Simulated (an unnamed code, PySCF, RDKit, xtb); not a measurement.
**Which structure has the formula SnI4?**

Given the formula SnI4 and nothing else, which arrangement of the atoms is the most stable in the gas at 298.15 K, and what are its properties?

Plan: many cheap relaxations first (GFN2-xTB), then density-functional screening, relaxation at r2SCAN-D4/def2-SVP, vibrations and a final energy. The numbers are computed, not measured.

6 further runs of the same task are left out: 6 set aside as unsound or not needed.

## 1. Possible bonding patterns

All bonding patterns within simple valence rules are listed by program: one Lewis structure each, at most two rings and one unusual centre or charged pair. O–O, O–halogen and N–halogen bonds and N–N–N chains are not drawn. That gives 1 candidate.

```csv
label,SMILES,spin
c050,[I][Sn]([I])([I])[I],singlet
```

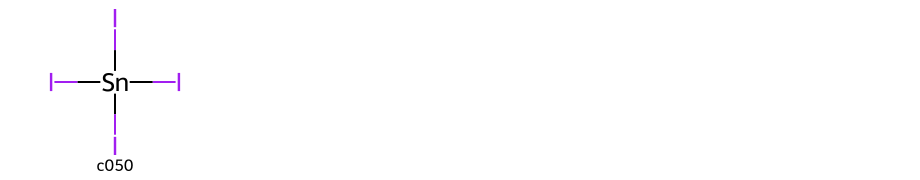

Structural formulas of the candidates.

Candidates are built by distance geometry, with a force field where one applies, in up to four conformers (letters a to d). 10 starts with atoms placed at random are added, to find patterns that the rules miss.

## 2. First filter: tight binding

All 11 starts are relaxed the same way. One of them, c718 (atoms placed at random), in full:

File start.xyz:

```xyz
5
c718
I     -0.904320    -1.017800    -1.222720
I      1.433050    -0.562970    -1.031620
I      0.794640     1.364400     1.061860
I     -0.550940     1.543630    -1.100110
Sn     0.505770    -1.304160     1.055670
```

The run is started by

```
$ xtb start.xyz --gfn 2 --opt
```

The program printed (excerpt; [...] marks lines left out):

```text
* xtb version 6.7.1
[...]
          :  # basis functions                  50          :
[...]
          :  # electrons                        32          :
[...]
          :  Hamiltonian                  GFN2-xTB          :
[...]
          :  net charge                          0          :
          :  unpaired electrons                  0          :
[...]
   *** convergence criteria satisfied after 44 iterations ***
[...]
   *** GEOMETRY OPTIMIZATION CONVERGED AFTER 17 ITERATIONS ***
[...]
   *** convergence criteria satisfied after 3 iterations ***
[...]
         ::                     SUMMARY                     ::
         :::::::::::::::::::::::::::::::::::::::::::::::::::::
         :: total energy             -17.579402885421 Eh    ::
         :: gradient norm              0.000327984211 Eh/a0 ::
         :: HOMO-LUMO gap              1.792627974823 eV    ::
         ::.................................................::
         :: SCC energy               -17.593898658281 Eh    ::
         :: -> isotropic ES           -0.011442801837 Eh    ::
         :: -> anisotropic ES          0.002469115505 Eh    ::
         :: -> anisotropic XC         -0.022306983062 Eh    ::
         :: -> dispersion             -0.010541724820 Eh    ::
         :: repulsion energy           0.014495772860 Eh    ::
         :: add. restraining           0.000000000000 Eh    ::
         :: total charge              -0.000000000000 e     ::
         :::::::::::::::::::::::::::::::::::::::::::::::::::::
[...]
        16        2.0000           -0.4115179             -11.1980 (HOMO)
        17                         -0.3456400              -9.4053 (LUMO)
[...]
     #   Z          covCN         q      C6AA      α(0)
     1  53          0.882    -0.208   387.371    33.976
     2  53          0.882    -0.207   387.308    33.974
     3  53          1.405    -0.012   372.801    33.331
     4  53          0.976     0.014   370.874    33.245
     5  50          2.165     0.413   430.730    44.045
[...]
     #   Z sym  total        # sym  WBO       # sym  WBO       # sym  WBO
 ---------------------------------------------------------------------------
     1  53      1.285 --     5      1.271
     2  53      1.286 --     5      1.272
     3  53      1.270 --     4      1.251
     4  53      1.238 --     3      1.251
     5  50      2.550 --     2      1.272     1      1.271
 ---------------------------------------------------------------------------
[...]
molecular dipole:
                 x           y           z       tot (Debye)
 q only:        0.169       0.037       1.273
   full:        0.258       0.745       2.961       7.788
molecular quadrupole (traceless):
[...]
          | TOTAL ENERGY              -17.579402885421 Eh   |
          | GRADIENT NORM               0.000327984211 Eh/α |
          | HOMO-LUMO GAP               1.792627974823 eV   |
           -------------------------------------------------
[...]
```

## 3. What the search left

11 of the 11 relaxations converged; 6 ended on a minimum already found. 5 distinct structures remain:

```csv
label,start,SMILES after,spin,energy (kcal/mol),note
c333,random,[I][I].[I][Sn][I] ‡,singlet,0.0,loosely bound
c550,random,[I][I].[I][Sn][I] ‡,singlet,0.0,loosely bound
c391,random,[I][I].[I][Sn][I] ‡,singlet,0.0,loosely bound
c306,random,[I][I].[I][Sn][I] ‡,singlet,1.4,loosely bound
c050a,drawn,[I][Sn]([I])([I])[I],singlet,3.4,
```

‡ marks the bonded skeleton alone, with all bonds drawn single: no Lewis structure was assigned that passes a check against the bond lengths.

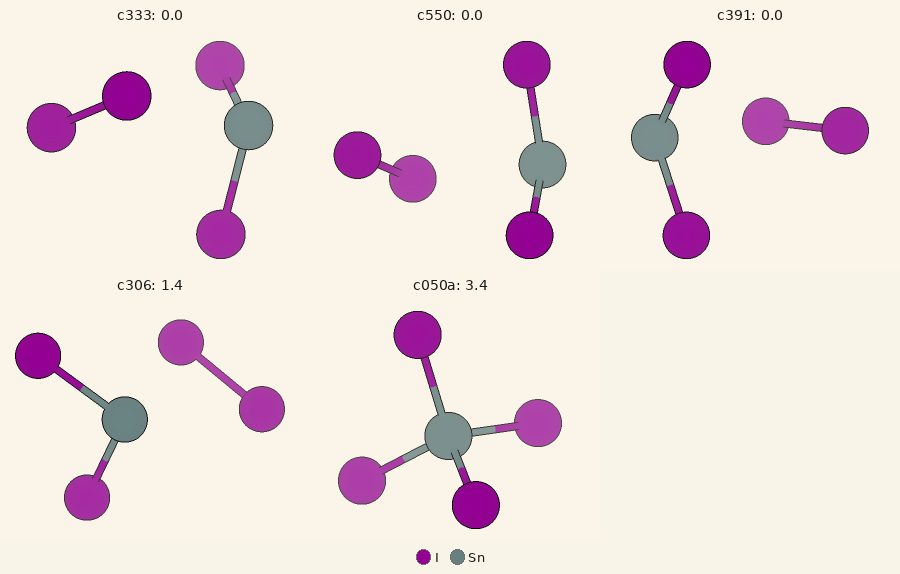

The 5 lowest minima that did not fall apart, with their GFN2-xTB energies in kcal/mol.

## 4. Second filter: single points

A choice of the minima (the low ones first, few conformers of a pattern, up to a cap) and the lowest that fell apart get a single point at r2SCAN-D4/def2-SVP on the tight-binding geometry, and one at HF/STO-3G for comparison. The lowest singlets are also tried as triplets at the same geometry (label ending in t). Within 25 kcal/mol but not screened, among others: c391, c306. The first, c333:

File input.yaml:

```yaml
crystal:
  periodic: [false, false, false]
  atoms:
    - {symbol: I, position_ang: [1.638571, -1.828623, -0.676308]}
    - {symbol: I, position_ang: [-0.926617, -0.026181, 2.757587]}
    - {symbol: I, position_ang: [-0.274526, 2.424385, -0.660391]}
    - {symbol: I, position_ang: [-0.874936, -2.221630, -1.461999]}
    - {symbol: Sn, position_ang: [1.094038, 0.994989, 1.226221]}
basis:
  gaussian: {orbitals: def2-SVP}
total_charge: 0
hamiltonian: {xc: {name: r2SCAN}, dispersion: d4}
scf: {lower_state_search: off}
```

The run is started by

```
$ dft run input.yaml --threads 2 --pin off --max-ram 4350MiB --events-out events.jsonl --progress --plain --runs-dir runs
```

The program printed (excerpt; [...] marks lines left out):

```text
Warning: RAYON_NUM_THREADS=2 ignored (pool sized by the plan → 2); use --threads N
Functional definition: r2SCAN
  name "r2SCAN"
[...]
1555 factors; their error is unknown
[...]
mean field -38253.02850452 eV, -1405.7728687072 hartree, gradient 4.9e-6 eV, S^2 0.000000; 0 other end points of the search recorded, 0 dependent functions left out
reference -38253.02851433 eV, -1405.7728690678 hartree; 61, 61 occupied and 69, 69 virtual orbitals, 1555 factors
Total energy: -38253.11238827 eV, -1405.7759513781 hartree
Checks for a lower state left out: stability, starts, cluster_reference, orbital_swaps, neighbouring_geometries, increment
```

Run time: 4.2 s. Hardware: 2 threads of Arm Neoverse V1, shared host.

Relative energies in kcal/mol, each column from its lowest structure that stays in one piece:

```csv
label,SMILES,spin,GFN2-xTB,HF/STO-3G,r2SCAN-D4/def2-SVP
c050a,[I][Sn]([I])([I])[I],singlet,3.4,0.0,0.0
c333,[I][I].[I][Sn][I] ‡,singlet,0.0,95.2,37.0
c550,[I][I].[I][Sn][I] ‡,singlet,0.0,95.4,37.1
c050at,[I][Sn]([I])([I])[I],triplet,–,–,49.6
c333t,[I][I].[I][Sn][I] ‡,triplet,–,–,71.2
```

‡ marks the bonded skeleton alone, with all bonds drawn single: no Lewis structure was assigned that passes a check against the bond lengths.

Measured from c050a, GFN2-xTB misplaces c550 by 40 kcal/mol against r2SCAN-D4/def2-SVP, so minima dropped on its energies alone could hide the lowest isomer.

## 5. Refinement at r2SCAN-D4/def2-SVP

3 candidates are relaxed at r2SCAN-D4/def2-SVP (chosen among the lowest in one piece). The first, c050a:

File input.yaml:

```yaml
crystal:
  periodic: [false, false, false]
  atoms:
    - {symbol: I, position_ang: [-2.402996, -2.270477, -0.088689]}
    - {symbol: I, position_ang: [1.627586, -1.251091, -1.743889]}
    - {symbol: I, position_ang: [0.428635, 0.241388, 2.300725]}
    - {symbol: I, position_ang: [-1.503010, 1.923870, -1.370563]}
    - {symbol: Sn, position_ang: [-0.463378, -0.338755, -0.225432]}
basis:
  gaussian:
    orbitals: def2-SVP
relax:
  f_tol: 0.003
hamiltonian:
  xc: {name: r2SCAN}
  dispersion: d4
scf:
  lower_state_search: off
```

The run is started by

```
$ dft run input.yaml --threads 2 --pin off --max-ram 4350MiB --events-out events.jsonl --progress --plain --runs-dir runs
```

The program printed (excerpt; [...] marks lines left out):

```text
Warning: RAYON_NUM_THREADS=2 ignored (pool sized by the plan → 2); use --threads N
[...]
Functional definition: r2SCAN
  name "r2SCAN"
[...]
1555 factors; their error is unknown
[...]
mean field -38254.63602511 eV, -1405.8319439993 hartree, gradient 5.1e-7 eV, S^2 0.000000; 0 other end points of the search recorded, 0 dependent functions left out
[...]
reference -38254.63603479 eV, -1405.8319443549 hartree; 61, 61 occupied and 69, 69 virtual orbitals, 1555 factors
relax step   1: F+E_penalty+E_count = -38254.71611694 eV  Δ(F+E_penalty+E_count) = +0.000e0 eV  max|allowed force component| = 4.148e-1 eV/Å  Δτ_max = 0.0000 Å  (13 SCF iters, accepted)
[...]
relax step   3: F+E_penalty+E_count = -38254.76105008 eV  Δ(F+E_penalty+E_count) = -5.659e-3 eV  max|allowed force component| = 1.659e-2 eV/Å  Δτ_max = 0.0184 Å  (16 SCF iters, accepted)
[...]
relax step   4: F+E_penalty+E_count = -38254.76111198 eV  Δ(F+E_penalty+E_count) = -6.190e-5 eV  max|allowed force component| = 1.227e-3 eV/Å  Δτ_max = 0.0019 Å  (11 SCF iters, accepted)
Total energy: -38254.76112152 eV, -1405.8365412075 hartree
Atom 0 at    -2.368841    -2.235315    -0.091156 Å, force    -0.000939    -0.000919     0.000068 eV/Å
Atom 1 at     1.591291    -1.235420    -1.717366 Å, force     0.001000    -0.000437    -0.000732 eV/Å
Atom 2 at     0.412292     0.231373     2.255721 Å, force     0.000420     0.000285     0.001227 eV/Å
Atom 3 at    -1.485266     1.883308    -1.349480 Å, force    -0.000507     0.001081    -0.000542 eV/Å
Atom 4 at    -0.462640    -0.339010    -0.225567 Å, force     0.000026    -0.000009    -0.000022 eV/Å
Dipole moment:    -0.000007     0.000003     0.000004 e Å
Checks for a lower state left out: stability, starts, cluster_reference, orbital_swaps, neighbouring_geometries, increment
```

Wall time 21 s (2 threads of Arm Neoverse V1, shared host).

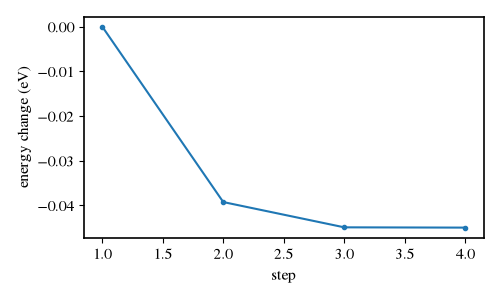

Energy along the run, all evaluated steps.

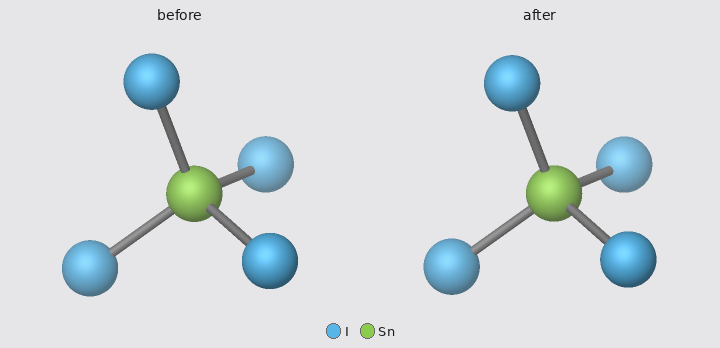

Before and after, at one scale.

After the run. Bond lengths: I1–Sn5 2.692 Å, I2–Sn5 2.692 Å, I3–Sn5 2.692 Å, I4–Sn5 2.692 Å. Angles: I1–Sn5–I2 109.5°, I1–Sn5–I3 109.5°, I1–Sn5–I4 109.5°, I2–Sn5–I3 109.5°, I2–Sn5–I4 109.5°, I3–Sn5–I4 109.5°.

## 6. Ranking at r2SCAN-D4/def2-SVP

```csv
label,spin,r2SCAN-D4/def2-SVP (kcal/mol),"r2SCAN-D4/def2-SVP, relaxed (kcal/mol)",time,note
c050a,singlet,0.0,0.0,21 s,
c550,singlet,37.1,33.9,1.7 min,same minimum as c333
c333,singlet,37.0,33.9,1.8 min,rearranged to [I][I][Sn]([I])[I] ‡
```

‡ marks the bonded skeleton alone, with all bonds drawn single: no Lewis structure was assigned that passes a check against the bond lengths.

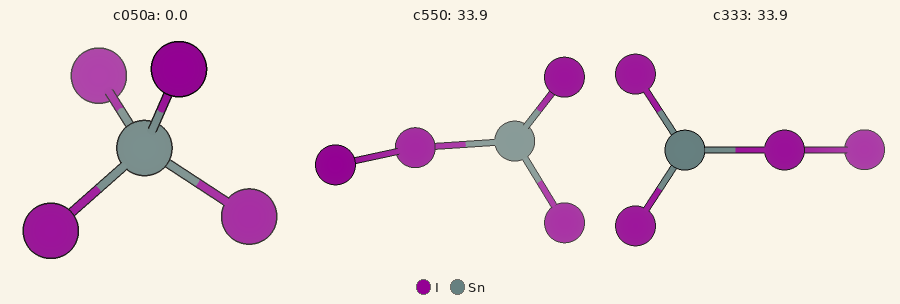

The relaxed structures, with energies at r2SCAN-D4/def2-SVP in kcal/mol.

## 7. Vibrations and thermal terms

The lowest few in one piece go on as finalists. Harmonic vibrations at r2SCAN-D4/def2-SVP test each finalist and give the zero-point energy and the thermal terms. The first, c050a:

File input.yaml:

```yaml
crystal:
  periodic: [false, false, false]
  atoms:
    - {symbol: I, position_ang: [-2.368841, -2.235315, -0.091156]}
    - {symbol: I, position_ang: [1.591291, -1.235420, -1.717366]}
    - {symbol: I, position_ang: [0.412292, 0.231373, 2.255721]}
    - {symbol: I, position_ang: [-1.485266, 1.883308, -1.349480]}
    - {symbol: Sn, position_ang: [-0.462640, -0.339010, -0.225567]}
basis:
  gaussian: {orbitals: def2-SVP}
hamiltonian: {xc: {name: r2SCAN}, dispersion: d4}
scf: {lower_state_search: "off"}
phonons: {}
```

The run is started by

```
$ dft run input.yaml --threads 2 --pin off --max-ram 4350MiB --events-out events.jsonl --progress --plain --runs-dir runs
```

The program printed (excerpt; [...] marks lines left out):

```text
Warning: RAYON_NUM_THREADS=2 ignored (pool sized by the plan → 2); use --threads N
Functional definition: r2SCAN
  name "r2SCAN"
[...]
1555 factors; their error is unknown
[...]
mean field -38254.68005014 eV, -1405.8335618894 hartree, gradient 3.9e-7 eV, S^2 0.000000; 0 other end points of the search recorded, 0 dependent functions left out
[...]
reference -38254.68005969 eV, -1405.8335622400 hartree; 61, 61 occupied and 69, 69 virtual orbitals, 1555 factors
[...]
1555 factors; their error is unknown
mean field -38254.68002350 eV, -1405.8335609103 hartree, gradient 1.1e-6 eV, S^2 0.000000; 0 other end points of the search recorded, 0 dependent functions left out
[...]
reference -38254.68003304 eV, -1405.8335612608 hartree; 61, 61 occupied and 69, 69 virtual orbitals, 1555 factors
[...]
1555 factors; their error is unknown
[...]
mean field -38254.68000910 eV, -1405.8335603810 hartree, gradient 1.7e-6 eV, S^2 0.000000; 0 other end points of the search recorded, 0 dependent functions left out
[...]
reference -38254.68001864 eV, -1405.8335607316 hartree; 61, 61 occupied and 69, 69 virtual orbitals, 1555 factors
Total energy: -38254.76112152 eV, -1405.8365412076 hartree
Atom 0 at    -2.368841    -2.235315    -0.091156 Å, force    -0.000943    -0.000923     0.000071 eV/Å
Atom 1 at     1.591291    -1.235420    -1.717366 Å, force     0.001001    -0.000435    -0.000729 eV/Å
Atom 2 at     0.412292     0.231373     2.255721 Å, force     0.000419     0.000285     0.001220 eV/Å
Atom 3 at    -1.485266     1.883308    -1.349480 Å, force    -0.000505     0.001083    -0.000540 eV/Å
Atom 4 at    -0.462640    -0.339010    -0.225567 Å, force     0.000027    -0.000010    -0.000022 eV/Å
Dipole moment:    -0.000007     0.000003     0.000004 e Å
Vibrations: 42.72 42.72 62.41 62.42 62.42 148.07 218.41 218.41 218.41 cm⁻¹, zero-point energy 0.066703 eV
Checks for a lower state left out: stability, starts, cluster_reference, orbital_swaps, neighbouring_geometries, increment
```

Wall time 98 s (2 threads of Arm Neoverse V1, shared host).

## 8. Thermal terms of the finalists

At 298.15 K and 1 atm, ideal gas, rigid rotor and harmonic oscillator:

```csv
label,SMILES,spin,point group,lowest mode (cm⁻¹),zero-point (kcal/mol),G − E (kcal/mol)
c050a,[I][Sn]([I])([I])[I],singlet,Td,43,1.5,-24.0
c333,[I][I][Sn]([I])[I] ‡,singlet,Cs,14,1.2,-27.7
```

‡ marks the bonded skeleton alone, with all bonds drawn single: no Lewis structure was assigned that passes a check against the bond lengths.

## 9. Energies at the top level

Each finalist gets a single point at CCSD(T)/def2-SVP + MP2/def2-TZVPP - MP2/def2-SVP.

c050a, CCSD(T)/def2-SVP:

Edit input.yaml of step 7 so:

```diff
@@ -10,4 +10,2 @@
   gaussian: {orbitals: def2-SVP}
-hamiltonian: {xc: {name: r2SCAN}, dispersion: d4}
-scf: {lower_state_search: "off"}
-phonons: {}
+correlation: {method: ccsd_t, frozen_orbitals: {Sn: 4, I: 4}}
```

The run is started by

```
$ dft run input.yaml --threads 2 --pin off --max-ram 4350MiB --events-out events.jsonl --progress --plain --runs-dir runs
```

The program printed (excerpt; [...] marks lines left out):

```text
Warning: RAYON_NUM_THREADS=2 ignored (pool sized by the plan → 2); use --threads N
Functional definition: HF
  name "HF"
[...]
1678 factors; integrals over basis functions are off by at most 1.4e-4 eV
[...]
mean field -38100.03434882 eV, -1400.1504371882 hartree, gradient 1.8e-6 eV, S^2 0.000000; 0 other end points of the search recorded, 0 dependent functions left out
20 core orbitals not correlated: weight in the atoms' cores, before any rotation towards them, 1.000 or more for the frozen orbitals, at most 0.000 for the correlated occupied ones
reference -38100.03434882 eV, -1400.1504371882 hartree; 41, 41 occupied and 69, 69 virtual orbitals, 1678 factors
second order -15.52303776 eV of doubles, -0.00000000 eV of singles
cycle   1  -15.85968931 eV  change   -3.4e-1 eV  update   9.7e-2
[...]
cycle   8  -16.22803935 eV  change   -2.9e-5 eV  update   3.1e-5
perturbative correction -0.46328941 eV, -0.0170255716 hartree
Total energy: -38116.72567757 eV, -1400.7638322061 hartree
```

Wall time 40 s (2 threads of Arm Neoverse V1, shared host); peak memory 0.86 GiB.

## 10. c050a at MP2/def2-TZVPP

Edit input.yaml of step 9 so:

```diff
@@ -9,3 +9,3 @@
 basis:
-  gaussian: {orbitals: def2-SVP}
-correlation: {method: ccsd_t, frozen_orbitals: {Sn: 4, I: 4}}
+  gaussian: {orbitals: def2-TZVPP}
+correlation: {method: mp2, frozen_orbitals: {Sn: 4, I: 4}}
```

The run is started by

```
$ dft run input.yaml --threads 2 --pin off --max-ram 4350MiB --events-out events.jsonl --progress --plain --runs-dir runs
```

The program printed:

```text
Warning: RAYON_NUM_THREADS=2 ignored (pool sized by the plan → 2); use --threads N
Functional definition: HF
  name "HF"
  exchange = exact_x
  correlation = 0
2402 factors; integrals over basis functions are off by at most 3.5e-4 eV
mean field evaluation 1: about -38099.2675 eV, gradient 2.3e1 eV
mean field evaluation 2: about -38099.4727 eV, gradient 2.3e1 eV
mean field evaluation 4: about -38101.3105 eV, gradient 2.7e0 eV
mean field evaluation 8: about -38101.3587 eV, gradient 2.9e-1 eV
mean field evaluation 16: about -38101.3593 eV, gradient 2.7e-6 eV
mean field -38101.35927776 eV, -1400.1991274289 hartree, gradient 2.7e-6 eV, S^2 0.000000; 0 other end points of the search recorded, 0 dependent functions left out
20 core orbitals not correlated: weight in the atoms' cores, before any rotation towards them, 1.000 or more for the frozen orbitals, at most 0.000 for the correlated occupied ones
reference -38101.35927776 eV, -1400.1991274289 hartree; 41, 41 occupied and 189, 189 virtual orbitals, 2402 factors
second order -62.25203349 eV of doubles, -0.00000000 eV of singles
Total energy: -38163.61131125 eV, -1402.4868474636 hartree
```

It took 23 s on 2 threads of Arm Neoverse V1, shared host; peak memory 1.1 GiB.

## 11. c333 at CCSD(T)/def2-SVP

File input.yaml:

```yaml
crystal:
  periodic: [false, false, false]
  atoms:
    - {symbol: I, position_ang: [0.803370, -1.577546, -0.668878]}
    - {symbol: I, position_ang: [-0.640104, 0.610224, 3.307394]}
    - {symbol: I, position_ang: [0.029200, 3.095153, -0.159735]}
    - {symbol: I, position_ang: [-0.382934, -3.561744, -2.318927]}
    - {symbol: Sn, position_ang: [0.846999, 0.776853, 1.025256]}
basis:
  gaussian: {orbitals: def2-SVP}
correlation: {method: ccsd_t, frozen_orbitals: {Sn: 4, I: 4}}
```

The run is started by

```
$ dft run input.yaml --threads 2 --pin off --max-ram 4350MiB --events-out events.jsonl --progress --plain --runs-dir runs
```

The program printed (excerpt; [...] marks lines left out):

```text
Warning: RAYON_NUM_THREADS=2 ignored (pool sized by the plan → 2); use --threads N
Functional definition: HF
  name "HF"
[...]
1682 factors; integrals over basis functions are off by at most 1.4e-4 eV
[...]
mean field -38097.76800972 eV, -1400.0671507624 hartree, gradient 1.8e-6 eV, S^2 0.000000; 3 other end points of the search recorded, 0 dependent functions left out; unrestricted orbitals would lower it
20 core orbitals not correlated: weight in the atoms' cores, before any rotation towards them, 1.000 or more for the frozen orbitals, at most 0.000 for the correlated occupied ones
reference -38097.76800972 eV, -1400.0671507624 hartree; 41, 41 occupied and 69, 69 virtual orbitals, 1682 factors
second order -15.71163912 eV of doubles, -0.00000000 eV of singles
cycle   1  -16.03550985 eV  change   -3.2e-1 eV  update   1.2e-1
[...]
cycle  11  -16.48928402 eV  change    4.8e-5 eV  update   6.5e-5
perturbative correction -0.56382920 eV, -0.0207203408 hartree
Total energy: -38114.82112294 eV, -1400.6938411143 hartree
```

It took 2 min on 2 threads of Arm Neoverse V1, shared host; peak memory 1.2 GiB.

For c333 the log finds that unrestricted Hartree-Fock orbitals lie lower, a sign to watch the closed-shell reference there.

## 12. The ranking

Energies in kcal/mol from c050a; G adds the thermal terms to the CCSD(T)/def2-SVP + MP2/def2-TZVPP - MP2/def2-SVP energy.

```csv
label,SMILES,spin,"r2SCAN-D4/def2-SVP, relaxed",HF/def2-SVP,MP2/def2-SVP,CCSD(T)/def2-SVP + MP2/def2-TZVPP - MP2/def2-SVP,G,share at equilibrium,T1
c050a,[I][Sn]([I])([I])[I],singlet,0.0,0.0,0.0,0.0,0.0,100.0 %,0.007
c333,[I][I][Sn]([I])[I] ‡,singlet,33.9,52.3,47.9,37.8,34.1,< 0.1 %,0.011
```

‡ marks the bonded skeleton alone, with all bonds drawn single: no Lewis structure was assigned that passes a check against the bond lengths.

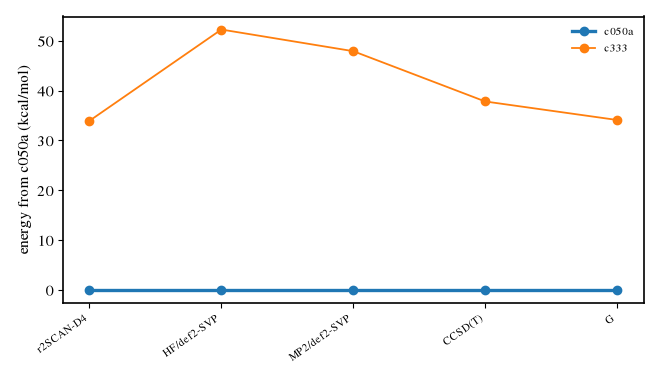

The finalists at each level, measured from c050a.

Lowest found: c050a, `[I][Sn]([I])([I])[I]`, a singlet of point group Td. Bond lengths: I1–Sn5 2.692 Å, I2–Sn5 2.692 Å, I3–Sn5 2.692 Å, I4–Sn5 2.692 Å. Angles: I1–Sn5–I2 109.5°, I1–Sn5–I3 109.5°, I1–Sn5–I4 109.5°, I2–Sn5–I3 109.5°, I2–Sn5–I4 109.5°, I3–Sn5–I4 109.5°.

```xyz
5

I    -2.3688   -2.2353   -0.0912
I     1.5913   -1.2354   -1.7174
I     0.4123    0.2314    2.2557
I    -1.4853    1.8833   -1.3495
Sn   -0.4626   -0.3390   -0.2256
```

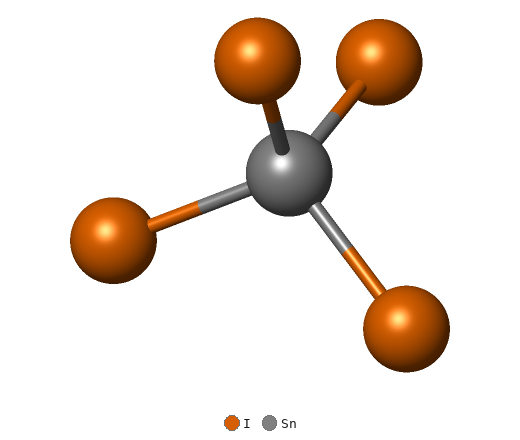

The lowest structure found, seen from a chosen angle (iodine orange, tin grey).

(Continued in part 2 of 2.)
